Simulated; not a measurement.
Run report: Ti, single-point calculation

- system: Ti (Fm-3m, 1 atom in the cell)
- method: DFT, LDA, dispersion d4, plane waves, PAW, Ueff = 3 eV on Ti d, no spin polarisation

Figures and captions count atoms from 1; the log counts them from 0 in places.

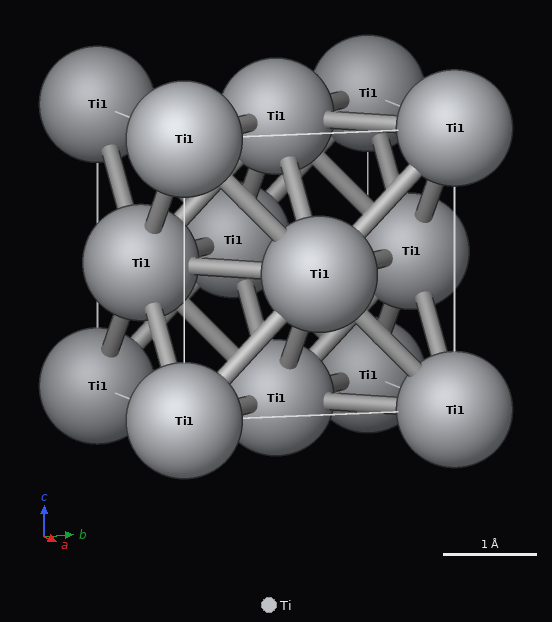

*The input geometry (ball-and-stick view of the cell 4 times as large as that of the calculation, set on its symmetry axes, seen slightly off an axis; atoms are numbered from 1 in the order of the input). An atom can appear more than once, as a periodic image.*

Near neighbours in the periodic cell (some may lie outside the picture): Ti has 12 Ti at 2.17 Å.

Results in brief:

| quantity | value |
| --- | --- |
| outcome | converged |
| space group (tolerance 0.01 Å) | Fm-3m (225) |
| electrons treated | 12 |
| free energy | −2441.9950 eV |
| Fermi energy | 33.868 eV |
| pressure | 324.65 GPa |
| largest force (length of the vector) | under 0.001 eV/Å |
| hardware | 1 thread of Arm Neoverse V1, 112 GiB of memory available, shared host |
| wall time | 5.5 s |
| peak memory | 0.26 GiB |

Notes:

Settings chosen away from the usual ones: hamiltonian.hubbard = {"sites": [{"species": "Ti", "l": "d", "u_eff": 3.0}], "double_counting": "fll"}, hamiltonian.dispersion = "d4", scf.eigensolver.kind = "davidson". Notes on the run: the dispersion correction has no parameters fitted for this combination and takes those fitted for PBE. The cell is under a pressure of 325 GPa at this level, so it is not at its equilibrium volume.

Input file:
```yaml
crystal:
  lattice:
    - [0.0, 1.5344144392, 1.5344144392]
    - [1.5344144392, 0.0, 1.5344144392]
    - [1.5344144392, 1.5344144392, 0.0]
  atoms:
    - { symbol: Ti, position: [0.0, 0.0, 0.0] }
kpoints:
  mp_grid: { grid: [18, 18, 18] }
  band_path:
    path:
      - [0.0, 0.0, 0.0]
      - [0.5, 0.0, 0.5]
      - [0.625, 0.25, 0.625]
      - [0.375, 0.375, 0.75]
      - [0.0, 0.0, 0.0]
      - [0.5, 0.5, 0.5]
      - [0.5, 0.25, 0.75]
      - [0.5, 0.0, 0.5]
    npoints: 8
scf:
  occupations: { method: fermi_dirac, width: 0.1 }
  eigensolver: { kind: davidson }
hamiltonian:
  xc: lda
  pseudopotentials: { kind: paw }
  hubbard: { sites: [{ species: Ti, l: d, u_eff: 3.0 }], double_counting: fll }
  dispersion: d4
output:
  forces: true
  stress: true
  eigenvalues: true
  populations: true
  write_density: true
  write_potential: true
  elf: true
  volumetric_format: npy
```

Run as:
```bash
dft run input.yaml --threads 1 --pin off --max-ram 2048MiB --backend cpu --events-out ev --progress --plain --runs-dir out
```

Output:
```
Warning: the engine holds no damping parameters fitted to this dispersion correction and functional, so the run takes those fitted to pbe (hamiltonian.dispersion, under Limitations)
Ti: projections on atomic orbitals take those of the free atom [Ne] 3s2 3p6 3d2 4s2, of charge +0.00 (hamiltonian.pseudopotentials.projection_atoms); the dataset's partial waves leave at most 4.1e-7 of an orbital's norm unspanned inside its sphere
Engine: dft, aarch64-unknown-linux-gnu
Pseudopotentials: kind: paw
Pseudopotential: Ti, paw, valence charge 12, recommended cutoff 420 eV (normal), Ti.paw
Functional definition: SPW92
  exchange = slater_x
  correlation = pw_c
davidson cushion auto → off  (block headroom 4 ≥ Hubbard manifold empty extent 4; pin scf.eigensolver.cushion to override)
Crystal: 1 atoms, lattice volume = 7.225 Å³
Basis set: ecut = 420 eV, 137 PW (Γ)
Bands: 10, of which v1, the nominal top of the filled ones, is band 6 counted from 1 (5 counted from 0)
Symmetry: 48 space group operations
Space group: Fm-3m (ITA 225), of the structure as read, at distance tolerance 1.9e-5 Å
k-points: 195 of 5832
Non-local potential: Ti, projectors of the file, l = 0: 3, l = 1: 2, l = 2: 3, l = 3: 1
PAW form: soft (Blöchl's): semilocal exchange-correlation on the pseudo side does not see the compensation charge
PAW frozen core: Ti, regenerated for the run's functional, and the local potential with it (the file was generated under x = pbe(κ = 0.804, μ = 0.2195149727645171), c = pbe(β = 0.06672455060314922))
PAW one-centre angular grid: Ti, 590 points (default); XC on 64 Gauss nodes
Initial density: superposition of atomic densities (chi_scale 0.1, normalization cell)
Initial wavefunctions: pseudopotential atomic-orbital guess
Functional: x = slater, c = lda
iter 1 solved again at ethr=3.90e-4 eV; its pass at ethr=1.00e-1 eV (dr2=4.68e-2 eV) is discarded
SCF iter   1: F=—  HF=-2441.300504 eV  |F-HF|=—  |Δ(HF+E_count)|=         —  Δρ=3.46e-2  dr2=4.50e-2  ethr=3.90e-4  ⟨swp⟩=3.2  Hψ=10527  notcnv=0
preconditioner: auto → none  [metal: Δε(μ)=0.026 eV  Ē_g=27.448 eV  σ=0.100 eV  W_gap=0.06  n_scr=0 (ndim 8)  ℏωp=43.7 eV  f_vac=0.000  D(μ)=0.45/eV (n_scr^D=0)]
iter 2 solved again at ethr=2.43e-5 eV; its pass at ethr=3.75e-4 eV (dr2=2.91e-3 eV) is discarded
SCF iter   2: F=—  HF=-2441.798320 eV  |F-HF|=—  |Δ(HF+E_count)|=   4.98e-1  Δρ=1.22e-2  dr2=2.89e-3  ethr=2.43e-5  ⟨swp⟩=2.0  Hψ=8595  notcnv=0
SCF iter   3: F=—  HF=-2441.998138 eV  |F-HF|=—  |Δ(HF+E_count)|=   2.00e-1  Δρ=1.15e-2  dr2=5.25e-3  ethr=2.41e-5  ⟨swp⟩=3.9  Hψ=5337  notcnv=0
SCF iter   4: F=—  HF=-2441.995011 eV  |F-HF|=—  |Δ(HF+E_count)|=   3.13e-3  Δρ=1.39e-3  dr2=7.86e-5  ethr=2.41e-5  ⟨swp⟩=4.0  Hψ=5821  notcnv=0
SCF iter   5: F=—  HF=-2441.994977 eV  |F-HF|=—  |Δ(HF+E_count)|=   3.45e-5  Δρ=6.18e-5  dr2=9.08e-8  ethr=6.55e-7  ⟨swp⟩=2.0  Hψ=6644  notcnv=0
SCF iter   6: F=-2441.994977 eV  HF=-2441.994977 eV  |F-HF|=7.13e-10  |Δ(HF+E_count)|=   7.49e-9  Δρ=5.72e-6  dr2=4.10e-10  ethr=7.57e-10  ⟨swp⟩=3.0  Hψ=3862  notcnv=0
SCF 1 converged in 6 iterations: F = -2441.994977 eV  dr2 = 4.10e-10
  Residual-converged pass: ⟨swp⟩=5.0  Hψ=6445  notcnv=0  max |occ|·‖R‖ = 9.9e-9 eV (tolerance 1.0e-8 eV)  dr2=4.04e-10  dr2_onsite=1.14e-9  max |Δocc| = 1.2e-9
  greatest PAW one-centre occupation: 0.998 electrons in one spin orbital (limit 2), on the Ti atom at site 0 (counted from 0), in its partial waves of l = 0
```

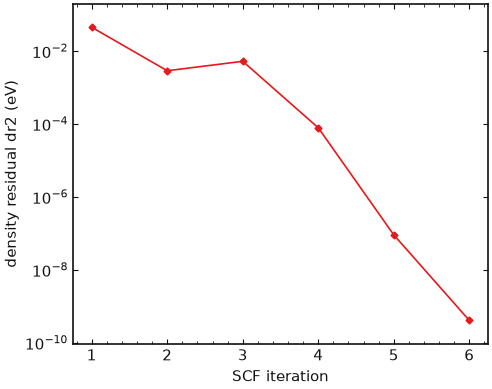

*Convergence of the self-consistent field: density residual dr2 against the SCF iteration.*

The residual falls almost steadily, with no more than small rises.

```
NSCF: frozen V_eff on 57 k-points
SCF converged after 6 iterations
Free energy (F): -2441.994977 eV
Harris-Foulkes:  -2441.994977 eV  (|F-HF|=7.13e-10)
Internal energy: -2441.978845 eV  (E = F + TS)
E sigma→0 (E₀):  -2441.986911 eV
Entropy (-TS):   -0.016132 eV (-16.132 meV/atom)
Fermi energy:    33.867630 eV
--- Per-component energies (eV) ---
  E_band       = 86.094392
  E_kinetic    = 308.733484
  E_local      = -300.379055  (includes V_loc(G=0)·N_el)
  E_nonlocal   = 22.501468
  E_hartree    = 187.541313
  E_xc         = -105.466152
  E_vxc        = -133.255494  (∫ρ·V_xc dr)
  E_hubbard    = 3.553261  (on-site DFT+U / exact-exchange correction)
  E_vhub       = 1.323444  (the Hubbard potential's part of the band-sum identity)
  E_paw        = -1009.377105  (= ΣΔE_a)
  E_vpaw       = -187.912105  (= ΣTr[D̂ρ^β])
  E_aug_tail   = 0.000118  (compensation charges beyond the density's cutoff)
  E_ewald      = -1548.951784
  E_disp       = -0.460343  (pairwise vdW)
  E_core_change = 0.325950  (= ΣΔE_core)
  E_smearing   = -0.016132  (= −TS)
  E_closure    = 0.000000  (closes the sum)
  Σ components = -2441.994977   (vs F -2441.994977, Δ=0.00e0)
--- Forces (eV/Å), atoms counted from 1 ---
  atom   1  Ti    -0.00000000    -0.00000000    -0.00000000
  max |Σ_I F_I| component: 3.08e-32 eV/Å
--- Stress (GPa, compression-positive) ---
      324.649430      -0.000000       0.000000
       -0.000000     324.649430       0.000000
       -0.000000      -0.000000     324.649430
  P = ⅓ Tr σ = 324.6494 GPa (3246.494 kbar)
--- Band table (eV; the first three rows and the last of 195) ---
  k-point 0: bands = ["-24.4490", "4.2601", "4.2601", "4.2601", "29.7787", "34.0783", "34.0783", "34.0783", "38.9449", "38.9449"]
  k-point 1: bands = ["-24.3832", "4.0127", "4.2331", "4.2331", "30.0213", "33.9219", "34.1888", "34.1888", "38.8432", "38.8432"]
  k-point 2: bands = ["-24.1894", "3.3164", "4.1561", "4.1561", "30.6118", "33.6195", "34.4740", "34.4740", "38.6106", "38.6106"]
  k-point 194: bands = ["-20.8850", "-0.9138", "-0.1985", "1.3830", "29.0355", "32.1242", "34.4379", "38.0488", "43.3835", "54.4689"]
Occupation matrices written to [file]
--- Löwdin populations: 1 site ---
  site symbol       q [e]
     0     Ti     11.9504
  spilling = 0.004131 (of n_electrons = 12.000000)
```

File populations.tsv:
```
# site	symbol	l	j	q
# orbitals = lowdin
# n_electrons = 12.000000
# spilling = 0.004131
# projection_atom_Ti: [Ne] 3s2 3p6 3d2 4s2
0	Ti	0_3S	-	1.704225
0	Ti	0_4S	-	0.545872
0	Ti	1_3P	-	5.827847
0	Ti	2_3D	-	3.872481
```

File rho_z.tsv:
```
# z_ang	rho[e/angstrom^3]
# format = dft-planar-average/11
# lattice	0.000000000	1.534414439	1.534414439
# lattice	1.534414439	0.000000000	1.534414439
# lattice	1.534414439	1.534414439	0.000000000
# sites	1
# site	22	0.000000000	0.000000000	0.000000000
0.000000	2.858798e0
0.144666	2.748698e0
0.289332	2.433519e0
0.433998	1.970847e0
0.578664	1.465394e0
0.723330	1.033839e0
0.867996	7.510731e-1
1.012662	6.233997e-1
1.157328	6.233997e-1
1.301994	7.510731e-1
1.446660	1.033839e0
1.591326	1.465394e0
1.735992	1.970847e0
1.880658	2.433519e0
2.025324	2.748698e0
```

File v_z.tsv:
```
# z_ang	v_es[eV]	v_tot[eV]
# format = dft-planar-average/11
# xc	lda
# density_cutoff_ev	1680
# datasets	Ti=:simpson_from_first_knot:soft:shift=-1856575
# lattice	0.000000000	1.534414439	1.534414439
# lattice	1.534414439	0.000000000	1.534414439
# lattice	1.534414439	1.534414439	0.000000000
# sites	1
# site	22	0.000000000	0.000000000	0.000000000
0.000000	1.024074e1	-7.104067e0
0.144666	1.057928e1	-6.654355e0
0.289332	1.158485e1	-5.312056e0
0.433998	1.321339e1	-3.124919e0
0.578664	1.538030e1	-2.185280e-1
0.723330	1.788052e1	3.096919e0
0.867996	2.032897e1	6.264603e0
1.012662	2.195485e1	8.317806e0
1.157328	2.195485e1	8.317806e0
1.301994	2.032897e1	6.264603e0
1.446660	1.788052e1	3.096919e0
1.591326	1.538030e1	-2.185280e-1
1.735992	1.321339e1	-3.124919e0
1.880658	1.158485e1	-5.312056e0
2.025324	1.057928e1	-6.654355e0
```

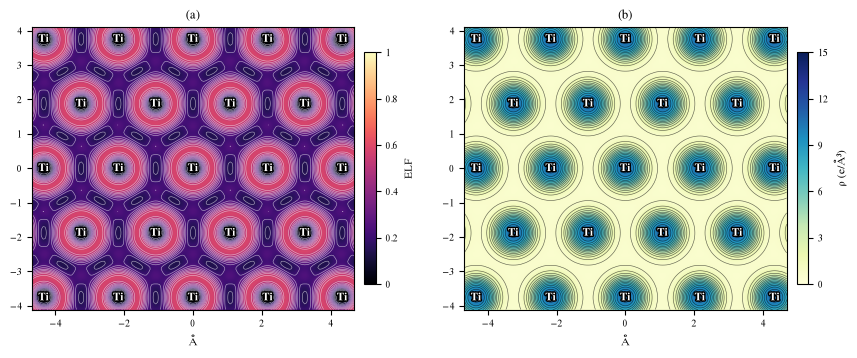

*(a) electron localisation function; (b) valence electron density on the (111) plane of the conventional cell.*

Atoms in the plane: Ti. Ti–Ti (2.17 Å): ρ is about 0.61 e/Å³ halfway; the ELF is about 0.15 at the midpoint; no shared electron pair. Away from the nuclei the density in this plane falls to 0.52 e/Å³ at its lowest. The strong features right at Ti lie inside the PAW spheres (semicore, d or f shells) and say nothing about bonding. In a PAW calculation such maps are meaningful between the atoms, not at the nuclei.

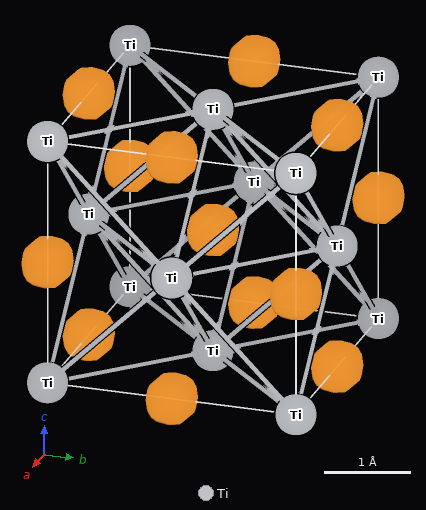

*Isosurface of the electron localisation function at 0.4 (orange), seen at an oblique angle. Only the valence region is drawn (cores and ρ < 0.01 e/Å³ removed). Sticks mark near contacts. The outline is the cell set on symmetry axes.*

Along the contacts the grid gives the following. Ti–Ti (2.17 Å): the ELF is about 0.15 at the midpoint (no shared electron pair).
